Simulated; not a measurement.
# NaTl: candidate structures, part 3 of 4

Which of 2 starting structures gives the lowest energy for NaTl? Each is relaxed alike.

DFT PBE, scalar-relativistic, plane waves, PAW. The steps go on from the part before.

## 6. The relaxation (candidate B)

Contents of input.yaml:

```yaml
crystal:
  lattice:
    - [6.2802859109, 0.0, 0.0]
    - [-3.1401429554, 5.4388871419, 0.0]
    - [0.0, 0.0, 5.0670488599]
  atoms:
    - { symbol: Na, position: [0.5, 0.0, 0.0] }
    - { symbol: Na, position: [0.5, 0.5, 0.0] }
    - { symbol: Na, position: [0.0, 0.5, 0.0] }
    - { symbol: Tl, position: [0.0, 0.0, 0.0] }
    - { symbol: Tl, position: [0.3333333333, 0.6666666667, 0.5] }
    - { symbol: Tl, position: [0.6666666667, 0.3333333333, 0.5] }
basis:
  ecutwfc: 420
kpoints:
  mp_grid: { grid: [6, 6, 8] }
hamiltonian:
  xc: pbe
scf:
  occupations: { method: gaussian, width: 0.1 }
output:
  forces: true
  stress: true
  eigenvalues: true
relax:
  adjacent_minimum: "off"
  f_tol: 0.01
  max_steps: 80
  cell: { stress_tol: 0.05 }
```

On the command line:

```sh
dft run input.yaml --threads 1 --pin off --max-ram 2560MiB --backend cpu --events-out ev --progress --plain --runs-dir out
```

Log:

```text
Warning: RAYON_NUM_THREADS=1 ignored (pool sized by the plan → 1); use --threads N
Engine: dft, x86_64-unknown-linux-gnu
Pseudopotentials: kind: paw
Pseudopotential: Na, paw, valence charge 9, recommended cutoff 420 eV (normal), Na.paw
Pseudopotential: Tl, paw, valence charge 13, recommended cutoff 420 eV (normal), Tl.paw
Functional definition: PBE
  parameter kappa = 0.804
  parameter beta = 0.06672455060314922
  exchange = pbe_x(kappa = kappa, mu = beta*pi^2/3)
  correlation = pbe_c(beta = beta)
Crystal: 6 atoms, lattice volume = 173.079 Å³
Basis set: ecut = 420 eV, 3401 PW (Γ), exchange–correlation on 90×90×72 points (8 copies of the dense FFT grid, shifted against one another)
Bands: 40, of which v1, the nominal top of the filled ones, is band 33 counted from 1 (32 counted from 0)
Symmetry: 24 space group operations
Space group: P6/mmm (ITA 191), of the structure as read, at distance tolerance 5.6e-5 Å
k-points: 35 of 288
Non-local potential: Na, projectors of the file, l = 0: 3, l = 1: 2, l = 2: 1
Non-local potential: Tl, projectors of the file, l = 0: 2, l = 1: 2, l = 2: 2, l = 3: 1
PAW form: soft (Blöchl's): semilocal exchange-correlation on the pseudo side does not see the compensation charge
PAW one-centre angular grid: Na, 110 points (default); XC on 64 Gauss nodes
PAW one-centre angular grid: Tl, 590 points (default); XC on 64 Gauss nodes
Initial density: superposition of atomic densities (neutral atoms: chi_scale 0, normalization atom), corrected by the library's trained network
Initial wavefunctions: pseudopotential atomic-orbital guess
Functional: x = pbe(κ = 0.804, μ = 0.2195149727645171), c = pbe(β = 0.06672455060314922)
SCF iter   1: F=—  HF=-38790.900018 eV  |F-HF|=—  |Δ(HF+E_count)|=         —  Δρ=2.13e-3  dr2=1.99e-2  ethr=1.77e-3  ⟨swp⟩=7.2  Hψ=5491  notcnv=0  defer=1
preconditioner: auto → LDOS  [metal: Δε(μ)=0.026 eV  Ē_g=11.803 eV  σ=0.100 eV  W_gap=0.15  n_scr=32 (ndim 8)  ℏωp=18.3 eV  f_vac=0.026  D(μ)=4.01/eV (n_scr^D=26)  β→1.0]
SCF iter   2: F=—  HF=-38790.890270 eV  |F-HF|=—  |Δ(HF+E_count)|=   9.75e-3  Δρ=8.81e-4  dr2=9.94e-4  ethr=3.02e-5  ⟨swp⟩=2.7  Hψ=2707  notcnv=0  defer=1
SCF iter   3: F=—  HF=-38790.890550 eV  |F-HF|=—  |Δ(HF+E_count)|=   2.81e-4  Δρ=5.12e-4  dr2=3.18e-4  ethr=1.51e-6  ⟨swp⟩=2.0  Hψ=2510  notcnv=0  defer=1
SCF iter   4: F=—  HF=-38790.890421 eV  |F-HF|=—  |Δ(HF+E_count)|=   1.30e-4  Δρ=1.11e-4  dr2=3.46e-5  ethr=4.81e-7  ⟨swp⟩=2.0  Hψ=2490  notcnv=0  defer=1
SCF iter   5: F=—  HF=-38790.890343 eV  |F-HF|=—  |Δ(HF+E_count)|=   7.75e-5  Δρ=2.04e-5  dr2=1.34e-6  ethr=5.25e-8  ⟨swp⟩=2.2  Hψ=2356  notcnv=0  defer=1
SCF iter   6: F=-38790.890344 eV  HF=-38790.890344 eV  |F-HF|=6.85e-9  |Δ(HF+E_count)|=   5.06e-7  Δρ=5.11e-6  dr2=6.05e-8  ethr=1.52e-10  ⟨swp⟩=7.5  Hψ=6403  notcnv=0
SCF 1 converged in 6 iterations: F = -38790.890344 eV  dr2 = 6.05e-8
relax step   1: F+E_penalty+E_count = -38790.89034370 eV  Δ(F+E_penalty+E_count) = +0.000e0 eV  max|allowed force component| = 5.551e-17 eV/Å  Δτ_max = 0.0000 Å  P = +3.271 GPa  Ω = 173.079 Å³  (6 SCF iters, dr2 threshold 1.00e-7 eV, accepted)
Crystal: 6 atoms, lattice volume = 189.519 Å³
Basis set: ecut = 420 eV, 3713 PW (Γ), exchange–correlation on 90×90×72 points (8 copies of the dense FFT grid, shifted against one another)
Initial density: handed on by an earlier stage of this run
Initial wavefunctions: those handed on with the density
iter 1 solved again at ethr=3.68e-5 eV; its pass at ethr=3.10e-3 eV (dr2=2.43e-2 eV) is discarded
SCF iter   1: F=—  HF=-38791.124588 eV  |F-HF|=—  |Δ(HF+E_count)|=         —  Δρ=2.32e-3  dr2=2.60e-2  ethr=3.68e-5  ⟨swp⟩=1.0  Hψ=6447  notcnv=0
preconditioner: auto → LDOS  [metal: Δε(μ)=0.029 eV  Ē_g=11.654 eV  σ=0.100 eV  W_gap=0.16  n_scr=44 (ndim 8)  ℏωp=17.5 eV  f_vac=0.038  D(μ)=4.39/eV (n_scr^D=26)  β→1.0]
SCF iter   2: F=—  HF=-38791.116595 eV  |F-HF|=—  |Δ(HF+E_count)|=   7.99e-3  Δρ=1.67e-3  dr2=4.34e-3  ethr=3.68e-5  ⟨swp⟩=2.0  Hψ=2146  notcnv=0
SCF iter   3: F=—  HF=-38791.115691 eV  |F-HF|=—  |Δ(HF+E_count)|=   9.04e-4  Δρ=5.80e-4  dr2=1.12e-3  ethr=6.58e-6  ⟨swp⟩=2.0  Hψ=2457  notcnv=0
SCF iter   4: F=—  HF=-38791.115413 eV  |F-HF|=—  |Δ(HF+E_count)|=   2.78e-4  Δρ=2.18e-4  dr2=2.40e-4  ethr=1.69e-6  ⟨swp⟩=2.0  Hψ=1862  notcnv=0
SCF iter   5: F=—  HF=-38791.115285 eV  |F-HF|=—  |Δ(HF+E_count)|=   1.27e-4  Δρ=4.89e-5  dr2=1.01e-5  ethr=3.63e-7  ⟨swp⟩=2.0  Hψ=2145  notcnv=0
SCF iter   6: F=-38791.115283 eV  HF=-38791.115283 eV  |F-HF|=1.95e-7  |Δ(HF+E_count)|=   2.65e-6  Δρ=1.32e-5  dr2=3.68e-7  ethr=9.09e-10  ⟨swp⟩=4.3  Hψ=6090  notcnv=0
SCF 2 converged in 6 iterations: F = -38791.115283 eV  dr2 = 3.68e-7
relax step   2: F+E_penalty+E_count = -38791.11528263 eV  Δ(F+E_penalty+E_count) = -2.249e-1 eV  max|allowed force component| = 3.701e-17 eV/Å  Δτ_max = 0.0000 Å  P = +1.318 GPa  Ω = 189.519 Å³  energy of the carried Pulay correction = -2.346e-3 eV  (6 SCF iters, dr2 threshold 6.00e-7 eV, accepted)
Crystal: 6 atoms, lattice volume = 202.583 Å³
Basis set: ecut = 420 eV, 3953 PW (Γ), exchange–correlation on 90×90×72 points (8 copies of the dense FFT grid, shifted against one another)
iter 1 solved again at ethr=1.84e-5 eV; its pass at ethr=3.10e-3 eV (dr2=1.21e-2 eV) is discarded
SCF iter   1: F=—  HF=-38791.183975 eV  |F-HF|=—  |Δ(HF+E_count)|=         —  Δρ=1.56e-3  dr2=1.29e-2  ethr=1.84e-5  ⟨swp⟩=1.2  Hψ=6345  notcnv=0
preconditioner: auto → LDOS  [metal: Δε(μ)=0.023 eV  Ē_g=11.480 eV  σ=0.100 eV  W_gap=0.13  n_scr=44 (ndim 8)  ℏωp=16.9 eV  f_vac=0.044  D(μ)=4.30/eV (n_scr^D=26)  β→1.0]
SCF iter   2: F=—  HF=-38791.179990 eV  |F-HF|=—  |Δ(HF+E_count)|=   3.98e-3  Δρ=1.12e-3  dr2=2.01e-3  ethr=1.84e-5  ⟨swp⟩=3.0  Hψ=2337  notcnv=0
SCF iter   3: F=—  HF=-38791.179562 eV  |F-HF|=—  |Δ(HF+E_count)|=   4.29e-4  Δρ=3.91e-4  dr2=5.16e-4  ethr=3.04e-6  ⟨swp⟩=2.0  Hψ=2553  notcnv=0
SCF iter   4: F=—  HF=-38791.179414 eV  |F-HF|=—  |Δ(HF+E_count)|=   1.48e-4  Δρ=1.38e-4  dr2=1.04e-4  ethr=7.82e-7  ⟨swp⟩=2.1  Hψ=1998  notcnv=0
SCF iter   5: F=—  HF=-38791.179385 eV  |F-HF|=—  |Δ(HF+E_count)|=   2.87e-5  Δρ=3.08e-5  dr2=4.62e-6  ethr=1.58e-7  ⟨swp⟩=2.0  Hψ=2145  notcnv=0
SCF iter   6: F=-38791.179384 eV  HF=-38791.179384 eV  |F-HF|=6.51e-8  |Δ(HF+E_count)|=   1.16e-6  Δρ=8.95e-6  dr2=1.84e-7  ethr=9.09e-10  ⟨swp⟩=3.8  Hψ=5729  notcnv=0
SCF 3 converged in 6 iterations: F = -38791.179384 eV  dr2 = 1.84e-7
relax step   3: F+E_penalty+E_count = -38791.17938422 eV  Δ(F+E_penalty+E_count) = -6.410e-2 eV  max|allowed force component| = 5.551e-17 eV/Å  Δτ_max = 0.0000 Å  P = +0.300 GPa  Ω = 202.583 Å³  energy of the carried Pulay correction = -4.059e-3 eV  (6 SCF iters, dr2 threshold 6.00e-7 eV, accepted)
Crystal: 6 atoms, lattice volume = 208.754 Å³
Basis set: ecut = 420 eV, 4061 PW (Γ), exchange–correlation on 90×90×72 points (8 copies of the dense FFT grid, shifted against one another)
iter 1 solved again at ethr=6.51e-6 eV; its pass at ethr=3.10e-3 eV (dr2=4.30e-3 eV) is discarded
SCF iter   1: F=—  HF=-38791.186482 eV  |F-HF|=—  |Δ(HF+E_count)|=         —  Δρ=8.42e-4  dr2=4.31e-3  ethr=6.51e-6  ⟨swp⟩=1.3  Hψ=7309  notcnv=0
preconditioner: auto → LDOS  [metal: Δε(μ)=0.007 eV  Ē_g=11.388 eV  σ=0.100 eV  W_gap=0.04  n_scr=44 (ndim 8)  ℏωp=16.7 eV  f_vac=0.044  D(μ)=4.46/eV (n_scr^D=26)  β→1.0]
SCF iter   2: F=—  HF=-38791.185370 eV  |F-HF|=—  |Δ(HF+E_count)|=   1.11e-3  Δρ=5.02e-4  dr2=3.96e-4  ethr=6.51e-6  ⟨swp⟩=2.0  Hψ=2144  notcnv=0
SCF iter   3: F=—  HF=-38791.185346 eV  |F-HF|=—  |Δ(HF+E_count)|=   2.43e-5  Δρ=2.40e-4  dr2=1.37e-4  ethr=5.99e-7  ⟨swp⟩=2.0  Hψ=2564  notcnv=0
SCF iter   4: F=—  HF=-38791.185294 eV  |F-HF|=—  |Δ(HF+E_count)|=   5.19e-5  Δρ=8.89e-5  dr2=2.93e-5  ethr=2.08e-7  ⟨swp⟩=2.5  Hψ=2340  notcnv=0
SCF iter   5: F=—  HF=-38791.185286 eV  |F-HF|=—  |Δ(HF+E_count)|=   8.08e-6  Δρ=2.36e-5  dr2=1.70e-6  ethr=4.44e-8  ⟨swp⟩=2.0  Hψ=2143  notcnv=0
SCF iter   6: F=-38791.185286 eV  HF=-38791.185286 eV  |F-HF|=4.43e-8  |Δ(HF+E_count)|=   5.13e-7  Δρ=5.15e-6  dr2=7.61e-8  ethr=5.73e-10  ⟨swp⟩=5.6  Hψ=5317  notcnv=0
SCF 4 converged in 6 iterations: F = -38791.185286 eV  dr2 = 7.61e-8
relax step   4: F+E_penalty+E_count = -38791.18528559 eV  Δ(F+E_penalty+E_count) = -5.901e-3 eV  max|allowed force component| = 1.049e-16 eV/Å  Δτ_max = 0.0000 Å  P = -0.062 GPa  Ω = 208.754 Å³  energy of the carried Pulay correction = -4.823e-3 eV  (6 SCF iters, dr2 threshold 3.78e-7 eV, accepted)
Crystal: 6 atoms, lattice volume = 207.703 Å³
iter 1 solved again at ethr=8.15e-8 eV; its pass at ethr=3.10e-3 eV (dr2=5.38e-5 eV) is discarded
SCF iter   1: F=—  HF=-38791.185667 eV  |F-HF|=—  |Δ(HF+E_count)|=         —  Δρ=1.12e-4  dr2=6.62e-5  ethr=8.15e-8  ⟨swp⟩=2.5  Hψ=6028  notcnv=0
preconditioner: auto → LDOS  [metal: Δε(μ)=0.008 eV  Ē_g=11.371 eV  σ=0.100 eV  W_gap=0.04  n_scr=44 (ndim 8)  ℏωp=16.7 eV  f_vac=0.042  D(μ)=4.50/eV (n_scr^D=26)  β→1.0]
SCF iter   2: F=—  HF=-38791.185661 eV  |F-HF|=—  |Δ(HF+E_count)|=   6.42e-6  Δρ=7.92e-5  dr2=1.06e-5  ethr=8.15e-8  ⟨swp⟩=2.0  Hψ=2461  notcnv=0
SCF iter   3: F=—  HF=-38791.185629 eV  |F-HF|=—  |Δ(HF+E_count)|=   3.22e-5  Δρ=2.81e-5  dr2=2.73e-6  ethr=1.60e-8  ⟨swp⟩=2.0  Hψ=2563  notcnv=0
SCF iter   4: F=—  HF=-38791.185628 eV  |F-HF|=—  |Δ(HF+E_count)|=   6.68e-7  Δρ=1.08e-5  dr2=6.14e-7  ethr=4.14e-9  ⟨swp⟩=2.1  Hψ=1937  notcnv=0
SCF iter   5: F=—  HF=-38791.185628 eV  |F-HF|=—  |Δ(HF+E_count)|=   1.85e-7  Δρ=2.58e-6  dr2=3.22e-8  ethr=9.31e-10  ⟨swp⟩=2.0  Hψ=2144  notcnv=0
SCF iter   6: F=-38791.185628 eV  HF=-38791.185628 eV  |F-HF|=2.84e-10  |Δ(HF+E_count)|=   1.01e-8  Δρ=7.38e-7  dr2=9.91e-10  ethr=1.62e-11  ⟨swp⟩=4.0  Hψ=4137  notcnv=0
SCF 5 converged in 6 iterations: F = -38791.185628 eV  dr2 = 9.91e-10
relax step   5: F+E_penalty+E_count = -38791.18562780 eV  Δ(F+E_penalty+E_count) = -3.422e-4 eV  max|allowed force component| = 9.252e-17 eV/Å  Δτ_max = 0.0000 Å  P = -0.001 GPa  Ω = 207.703 Å³  energy of the carried Pulay correction = -4.694e-3 eV  (6 SCF iters, dr2 threshold 1.07e-8 eV, accepted)
Basis set: ecut = 420 eV, 4061 PW (Γ), exchange–correlation on 96×96×72 points (8 copies of the dense FFT grid, shifted against one another)
Initial wavefunctions: pseudopotential atomic-orbital guess (no wavefunctions were taken with the density)
iter 1 solved again at ethr=1.43e-7 eV; its pass at ethr=3.10e-3 eV (dr2=9.41e-5 eV) is discarded
SCF iter   1: F=—  HF=-38791.182511 eV  |F-HF|=—  |Δ(HF+E_count)|=         —  Δρ=4.83e-4  dr2=2.68e-5  ethr=1.43e-7  ⟨swp⟩=2.9  Hψ=8905  notcnv=0
preconditioner: auto → LDOS  [metal: Δε(μ)=0.007 eV  Ē_g=11.375 eV  σ=0.100 eV  W_gap=0.04  n_scr=44 (ndim 8)  ℏωp=16.7 eV  f_vac=0.043  D(μ)=4.50/eV (n_scr^D=26)  β→1.0]
SCF iter   2: F=—  HF=-38791.189619 eV  |F-HF|=—  |Δ(HF+E_count)|=   7.11e-3  Δρ=8.29e-5  dr2=9.90e-6  ethr=4.05e-8  ⟨swp⟩=2.2  Hψ=2582  notcnv=0
SCF iter   3: F=—  HF=-38791.189613 eV  |F-HF|=—  |Δ(HF+E_count)|=   6.58e-6  Δρ=2.61e-5  dr2=7.53e-7  ethr=1.50e-8  ⟨swp⟩=2.0  Hψ=2560  notcnv=0
SCF iter   4: F=—  HF=-38791.189587 eV  |F-HF|=—  |Δ(HF+E_count)|=   2.55e-5  Δρ=7.14e-6  dr2=2.14e-7  ethr=1.14e-9  ⟨swp⟩=2.0  Hψ=2459  notcnv=0
SCF iter   5: F=—  HF=-38791.189588 eV  |F-HF|=—  |Δ(HF+E_count)|=   6.75e-7  Δρ=2.28e-6  dr2=2.88e-8  ethr=3.25e-10  ⟨swp⟩=2.0  Hψ=1600  notcnv=0
SCF iter   6: F=—  HF=-38791.189588 eV  |F-HF|=—  |Δ(HF+E_count)|=   1.28e-8  Δρ=8.00e-7  dr2=1.95e-9  ethr=4.37e-11  ⟨swp⟩=2.1  Hψ=2409  notcnv=0
SCF iter   7: F=—  HF=-38791.189588 eV  |F-HF|=—  |Δ(HF+E_count)|=  4.37e-11  Δρ=1.40e-7  dr2=7.45e-11  ethr=2.95e-12  ⟨swp⟩=2.0  Hψ=2452  notcnv=0
SCF iter   8: F=-38791.189588 eV  HF=-38791.189588 eV  |F-HF|=2.18e-11  |Δ(HF+E_count)|=  8.00e-11  Δρ=3.07e-8  dr2=2.49e-12  ethr=1.00e-12  ⟨swp⟩=4.2  Hψ=4188  notcnv=0
SCF 6 converged in 8 iterations: F = -38791.189588 eV  dr2 = 2.49e-12
relax step   6: F+E_penalty+E_count = -38791.18958799 eV  Δ(F+E_penalty+E_count) = -3.960e-3 eV  max|allowed force component| = 1.018e-16 eV/Å  Δτ_max = 0.0000 Å  P = +0.009 GPa  Ω = 207.703 Å³  stress off target by 1.13e-2 GPa  SCF on the basis re-selected at this cell (its energy is not comparable with the rows above)  (8 SCF iters)
basis re-selected at this cell: Δ(F+E_penalty+E_count) = -3.960e-3 eV, ΔP = +0.010 GPa vs the last step (what re-selecting the basis moved, of the pressure what is left beyond the Pulay correction that the steps carried, after the strain that the cell walked since its last selection, with what the two solves' SCF thresholds leave and, on support functions, any second-order correction that the steps lacked; it is no measure of the basis error at this ecutwfc). The dense FFT grid was sized anew with the basis: this SCF ran on 48×48×36 points, the steps before it on 45×45×36, so part of this shift can come from that change (see relax.cell in the input reference). This SCF's stress stands 1.13e-2 GPa from its target on what of the cell is left free (relax.cell.stress_tol is 5.00e-2 GPa) and its largest allowed force component is 1.02e-16 eV/Å (relax.f_tol is 1.00e-2 eV/Å): within both
SCF converged after 8 iterations
Free energy (F): -38791.189588 eV
Harris-Foulkes:  -38791.189588 eV  (|F-HF|=2.18e-11)
Internal energy: -38791.167066 eV  (E = F + TS)
E sigma→0 (E₀):  -38791.178327 eV
Entropy (-TS):   -0.022522 eV (-3.754 meV/atom)
Fermi energy:    4.814484 eV
--- Per-component energies (eV) ---
  E_band       = -829.137103
  E_kinetic    = 1359.157227
  E_local      = -7653.135322  (includes V_loc(G=0)·N_el)
  E_nonlocal   = 1296.694741
  E_hartree    = 2838.448534
  E_xc         = -806.303118
  E_vxc        = -572.740158  (∫ρ·V_xc dr)
  E_paw        = -31280.748488  (= ΣΔE_a)
  E_vpaw       = -936.010637  (= ΣTr[D̂ρ^β])
  E_aug_tail   = 0.000006  (compensation charges beyond the density's cutoff)
  E_ewald      = -4545.280647
  E_smearing   = -0.022522  (= −TS)
  E_closure    = 0.000000  (closes the sum)
  Σ components = -38791.189588   (vs F -38791.189588, Δ=0.00e0)
--- Forces (eV/Å), atoms counted from 1 ---
  atom   1  Na     0.00000000    -0.00000000    -0.00000000
  atom   2  Na    -0.00000000     0.00000000     0.00000000
  atom   3  Na    -0.00000000    -0.00000000    -0.00000000
  atom   4  Tl     0.00000000     0.00000000    -0.00000000
  atom   5  Tl     0.00000000     0.00000000    -0.00000000
  atom   6  Tl    -0.00000000    -0.00000000     0.00000000
  max |Σ_I F_I| component: 9.25e-18 eV/Å
--- Stress (GPa, compression-positive) ---
        0.011298      -0.000000      -0.000000
       -0.000000       0.011298       0.000000
       -0.000000       0.000000       0.004057
  P = ⅓ Tr σ = 0.0089 GPa (0.089 kbar)
--- Band table (eV; the first three rows and the last of 35) ---
  k-point 0: bands = ["-47.7506", "-47.7466", "-47.7466", "-19.7298", "-19.6964", "-19.6964", "-19.6718", "-19.6626", "-19.6626", "-19.6588", "-19.6542", "-19.6542", "-6.9716", "-6.9711", "-6.9711", "-6.9479", "-6.9479", "-6.7871", "-6.7583", "-6.7583", "-6.7162", "-6.7162", "-6.7161", "-6.7124", "-6.7124", "-6.6569", "-6.6569", "-2.5733", "-0.9291", "-0.3883", "4.4055", "4.4055", "4.4820", "4.4820", "4.6427", "6.7838", "6.8828", "7.8453", "8.7758", "8.8345"]
  k-point 1: bands = ["-47.7506", "-47.7466", "-47.7466", "-19.7297", "-19.6964", "-19.6964", "-19.6720", "-19.6626", "-19.6626", "-19.6588", "-19.6542", "-19.6542", "-6.9716", "-6.9716", "-6.9702", "-6.9484", "-6.9484", "-6.7847", "-6.7591", "-6.7591", "-6.7159", "-6.7159", "-6.7142", "-6.7128", "-6.7128", "-6.6565", "-6.6565", "-2.5132", "-0.9675", "-0.3650", "4.2594", "4.4691", "4.4691", "4.5503", "4.5503", "6.3271", "6.9307", "7.8307", "8.4465", "8.4465"]
  k-point 2: bands = ["-47.7506", "-47.7466", "-47.7466", "-19.7295", "-19.6965", "-19.6965", "-19.6724", "-19.6626", "-19.6626", "-19.6588", "-19.6542", "-19.6542", "-6.9727", "-6.9727", "-6.9670", "-6.9494", "-6.9494", "-6.7788", "-6.7611", "-6.7611", "-6.7154", "-6.7154", "-6.7137", "-6.7137", "-6.7097", "-6.6556", "-6.6556", "-2.3419", "-1.0913", "-0.3057", "3.6822", "4.6400", "4.6400", "4.7426", "4.7426", "5.5448", "6.3357", "7.7276", "7.7276", "8.8160"]
  k-point 34: bands = ["-47.7486", "-47.7486", "-47.7466", "-19.7000", "-19.7000", "-19.6865", "-19.6695", "-19.6695", "-19.6678", "-19.6678", "-19.6647", "-19.6626", "-6.9687", "-6.9687", "-6.9608", "-6.9496", "-6.9496", "-6.7746", "-6.7624", "-6.7571", "-6.7571", "-6.7415", "-6.7415", "-6.7087", "-6.6648", "-6.6648", "-6.6058", "-1.2843", "-1.1991", "-1.1991", "2.9387", "2.9387", "3.5436", "6.2529", "6.2529", "6.2630", "6.2630", "6.7675", "8.2385", "9.3245"]
--- Relaxed structure (5 steps of the walk, 5 accepted, 1 SCFs on fresh bases) ---
  F+E_penalty+E_count = -38791.18958799 eV   max|allowed force component| = 1.018e-16 eV/Å   (the final SCF, on the basis selected at the relaxed cell)
  cell:  # Å, volume = 207.7031 Å³
    - [6.7406454718041475, -3.098349547115963e-11, 0.0]
    - [-3.370322735875241, 5.837570216502426, 0.0]
    - [0.0, 0.0, 5.278487091627114]
  atoms:
    - { symbol: Na, position: [0.5, 0.0, 0.0] }
    - { symbol: Na, position: [0.5000000000000001, 0.5000000000000001, 0.0] }
    - { symbol: Na, position: [-2.7755575615628914e-17, 0.5, 0.0] }
    - { symbol: Tl, position: [-1.1653259922024344e-34, 1.0426386091781838e-34, 0.0] }
    - { symbol: Tl, position: [0.33333333333333337, 0.6666666666666669, 0.5000000000000001] }
    - { symbol: Tl, position: [0.6666666666666669, 0.33333333333333337, 0.5000000000000001] }
```

It took 53 s on 1 thread of Intel Xeon 6975P-C (Granite Rapids), shared host; peak memory 0.57 GiB.

Step by step:

| step | energy from step 1 (eV/cell) | largest force component (eV/Å) | pressure (GPa) | volume (Å³) |
| --- | --- | --- | --- | --- |
| 1 | 0.0000 | 0.0000 | 3.27 | 173.08 |
| 2 | -0.2249 | 0.0000 | 1.32 | 189.52 |
| 3 | -0.2890 | 0.0000 | 0.30 | 202.58 |
| 4 | -0.2949 | 0.0000 | -0.06 | 208.75 |
| 5 | -0.2953 | 0.0000 | 0.00 | 207.70 |
| 6 | -0.2992 | 0.0000 | 0.01 | 207.70 |

Step 1 is the start. Step 6 repeats the geometry before it on a plane-wave basis chosen anew for that cell, so its energy need not be comparable with the rows above.

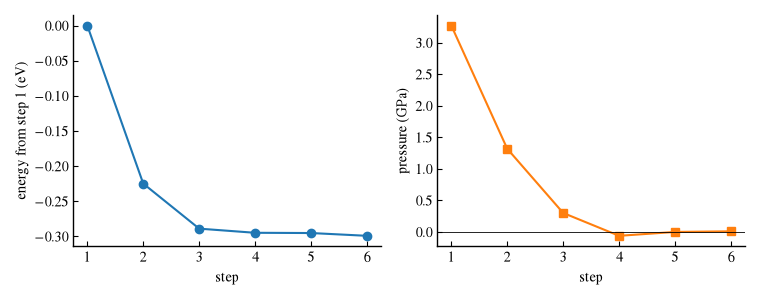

Energy and pressure along the relaxation.

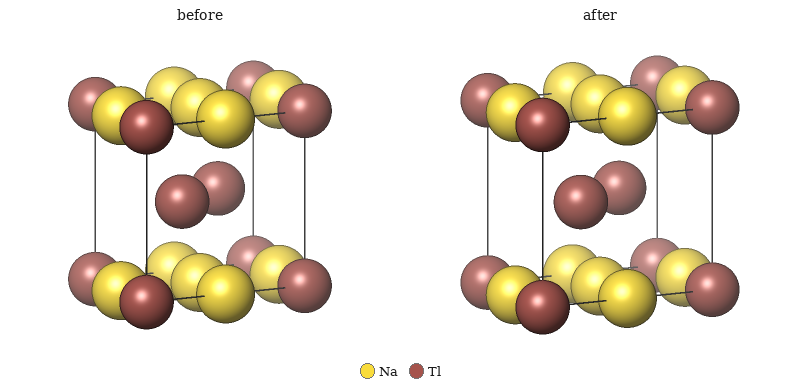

The structure before (left) and after (right) the relaxation, drawn at the same scale.

|  | before | after | change |
| --- | --- | --- | --- |
| a (Å) | 6.280 | 6.741 | +7.3 % |
| b (Å) | 6.280 | 6.741 | +7.3 % |
| c (Å) | 5.067 | 5.278 | +4.2 % |
| volume (Å³/atom) | 28.85 | 34.62 | +20.0 % |
| shortest distance (Å) | 3.115 | 3.279 | +5.3 % |
| space group (0.01 Å) | P6/mmm | P6/mmm | same |

Forces and stress were held to the start's 24 operations: a distortion of lower symmetry was not tested.

(Continued in part 4 of 4.)
